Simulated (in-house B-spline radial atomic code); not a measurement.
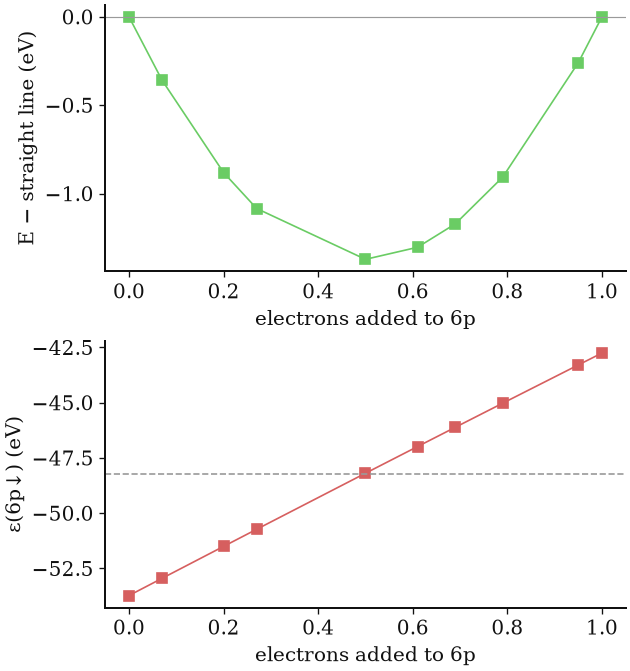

All numbers are computed, not measured: scalar-relativistic (spin-free one-electron X2C) PBEsol, spin-polarised, spherical fractional occupations, Fermi nucleus, basis-set limit (an in-house B-spline radial code). The occupation of the 6p shell is varied from Th⁴⁺ ([Xe] 4f14 5d10 5f1 6s2 6p5 (high spin)) to Th³⁺ ([Rn] 5f1 (high spin)), with spherical fractional occupations. The plot shows the total energy less the straight line between the end points, and the eigenvalue of 6p↓ (the dashed line is minus the energy to take the whole electron out).

> Describe the curve.

The curve is convex (below the straight line), with the largest deviation among the points computed, −1.37 eV, at 0.5. The end points differ by 48.2 eV, the energy to take the electron out. The eigenvalue, which is the slope of the energy (Janak's theorem), moves from −53.7 eV at 0 to −42.8 eV at 1; for a straight line it would stay constant, and a parabola would sag by an eighth of this change, scaled to a whole electron, 1.37 eV. Convexity is the mark of the delocalisation error, which puts fractional charges too low; for p, d and f shells the spherical spreading of the fraction adds to it. The shell lies under occupied ones, so the straight line is a guide here rather than an exact condition.

Time and hardware: 10 timed runs behind this needed 0.24 to 0.27 s of wall time each (median 0.25 s), on one thread (processor not recorded).
